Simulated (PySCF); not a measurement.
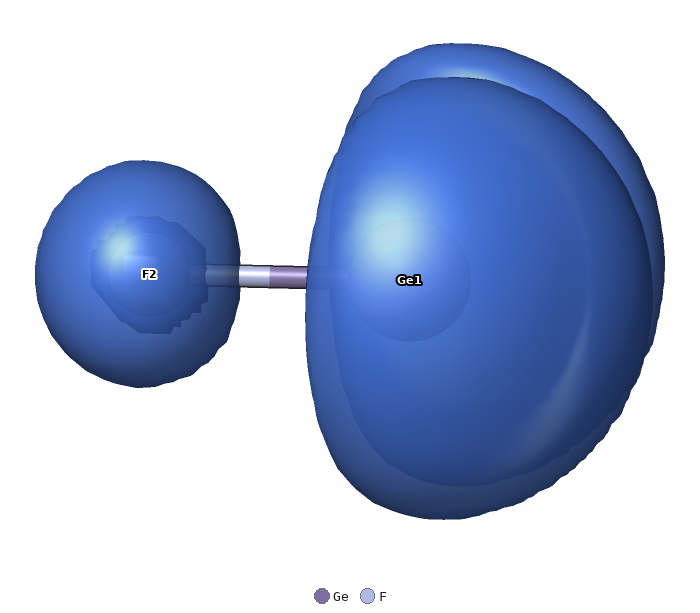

Figure 1: GeF (doublet). Isosurface of the electron localisation function at 0.75 (blue), seen from one side. Core shells and regions of very low density are left out.

Theory: PySCF, PBE0/aug-pcseg-1, non-relativistic, at a bond length of 1.798 Å.

```xyz
2

Ge    0.0000    0.0000   -0.3676
F     0.0000    0.0000    1.4304
```

**What do the ELF domains correspond to?**

At this value the surface marks out two lobes on Ge, pointing away from the bonds (non-bonding electrons) and one region wrapped around F (its valence shell).

Values along some short contacts:
Ge–F (1.80 Å): the ELF peaks at about 0.85 in the valence shell of F, 0.5 Å from its nucleus, and is about 0.20 at the midpoint.
